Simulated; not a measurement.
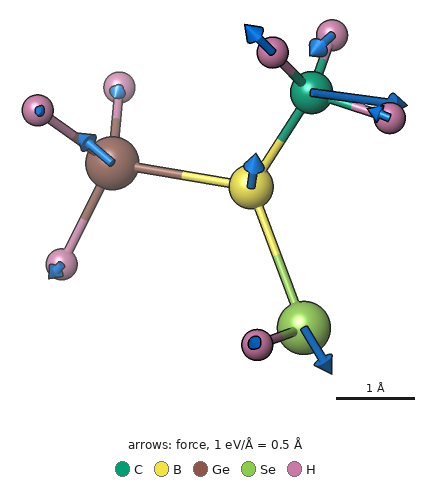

Starting geometry of CH$_{7}$BGeSe (coarse preliminary run) with the computed forces as blue arrows. A ball-and-stick model, seen at a tilt.

The start comes from a force field.

Theory: RKS PBE-D4/def2-SVP.

Input
```yaml
crystal:
  periodic: [false, false, false]
  atoms:
    - {symbol: C, position_ang: [-0.105600, 1.281700, -0.860400]}
    - {symbol: B, position_ang: [-0.423100, -0.093400, -0.210800]}
    - {symbol: Ge, position_ang: [0.568500, -0.633400, 1.429600]}
    - {symbol: Se, position_ang: [-1.687000, -1.344900, -1.019700]}
    - {symbol: H, position_ang: [0.913400, 1.392800, -1.190300]}
    - {symbol: H, position_ang: [-0.386300, 2.141900, -0.140200]}
    - {symbol: H, position_ang: [-0.769800, 1.455300, -1.763900]}
    - {symbol: H, position_ang: [0.197600, -2.038500, 1.871200]}
    - {symbol: H, position_ang: [0.310400, 0.390600, 2.624800]}
    - {symbol: H, position_ang: [2.121500, -0.634000, 1.154200]}
    - {symbol: H, position_ang: [-0.674200, -1.974900, -1.873900]}
basis:
  gaussian: {orbitals: def2-SVP}
hamiltonian: {xc: pbe, dispersion: d4}
relax: {f_tol: 0.03, max_steps: 200}
```

Run as
```bash
dft run in.yaml --threads 4 --pin off --events-out ev --progress --plain --max-ram 10444MiB
```

What follows when this structure is relaxed?

Answer. It isn't relaxed: the largest force vector, on C1, is 2.84 eV/Å. The final displacements have little in common with the starting forces (cosine between the two patterns −0.03). Over 13 geometry steps the energy falls by 25.7 kcal/mol. Largest force component: 2.6 eV/Å at the start, 0.016 eV/Å at the end. The atom that moves furthest after the best rigid fit is H11 (1.37 Å). By element the largest moves are H 1.37 Å, Se 0.64 Å, B 0.25 Å, Ge 0.17 Å, C 0.15 Å. Among the contacts that change: B2–Ge3 1.991 → 2.079 Å, C1–H6 1.156 → 1.113 Å, Ge3–H9 1.595 → 1.557 Å, C1–H5 1.077 → 1.113 Å. Bond angles that change, for instance: H5–C1–H6 110.1° → 104.8°, B2–C1–H7 110.4° → 115.5°, Ge3–B2–Se4 119.3° → 114.3°. Among other motions, groups turn about B2–Se4 by about 90°. Cost: 24 s on 4 threads of Arm Neoverse V1, with other jobs on the host.
